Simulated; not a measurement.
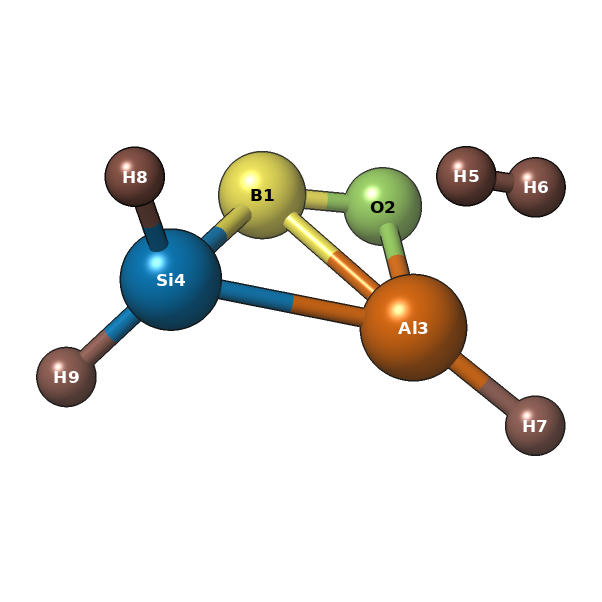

Numbered structure. Charge +1, singlet. Computed geometry: PBE0-D4/def2-TZVP optimisation. No frequency run is at hand to confirm it as a minimum.

Which bond is the longest?

Answer. Al3–Si4, 2.501 Å.

What is the dihedral angle O2–Al3–Si4–B1?

Answer. 1° in size, that is syn (eclipsed).

Cost: the PBE0-D4/def2-TZVP run behind this (9 atoms in its input) needed 38 s of wall time on 2 threads of Intel Xeon 6975P-C. The host was shared with other jobs. The program was a development build.
